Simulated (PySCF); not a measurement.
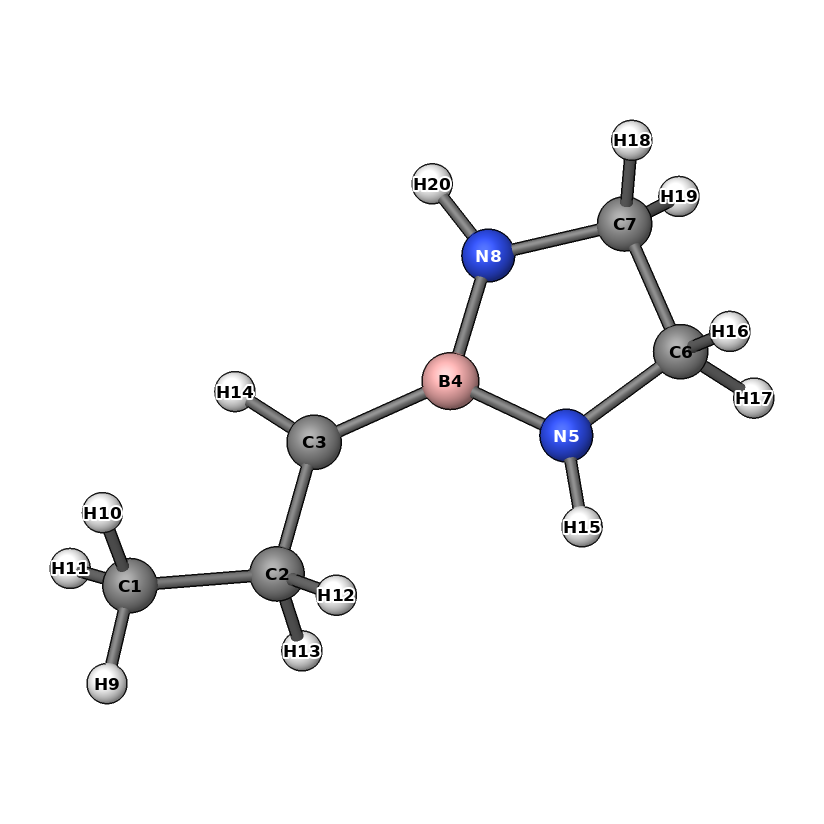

The questions are on Mulliken spin populations. Charge 0, doublet. Computed geometry: GFN2-xTB optimisation. No frequency run is at hand to confirm it as a minimum. Method: UKS B3LYP, pcH-1 on B C H N, non-relativistic (PySCF 2.14.0).

**Which atom carries the largest spin population?**

C3 (0.95 e).

**Which atom has the lowest spin population?**

C2 (−0.08 e); a negative value comes from spin polarisation.

Give the Mulliken spin populations atom by atom.

| atom | value (e) |
| --- | --- |
| C1 | 0.01 |
| C2 | −0.08 |
| C3 | 0.95 |
| B4 | −0.02 |
| N5 | 0.05 |
| C6 | 0.00 |
| C7 | −0.01 |
| N8 | 0.06 |
| H9 | 0.00 |
| H10 | 0.00 |
| H11 | 0.00 |
| H12 | 0.02 |
| H13 | 0.06 |
| H14 | −0.04 |
| H15 | 0.00 |
| H16 | 0.00 |
| H17 | 0.00 |
| H18 | 0.00 |
| H19 | 0.00 |
| H20 | 0.00 |

Mulliken values depend strongly on the basis set. The geometry is semi-empirical. Around B such bond lengths and angles can be off by a tenth of an ångström or more and by several degrees, and values that hang on the shape move with them.

Timing: the PySCF run behind this (20 atoms in its input) took 86 s (wall time) on one thread of Intel Xeon at 2.6 GHz, with a peak memory of 0.98 GiB. The host was shared, so the time is rough.
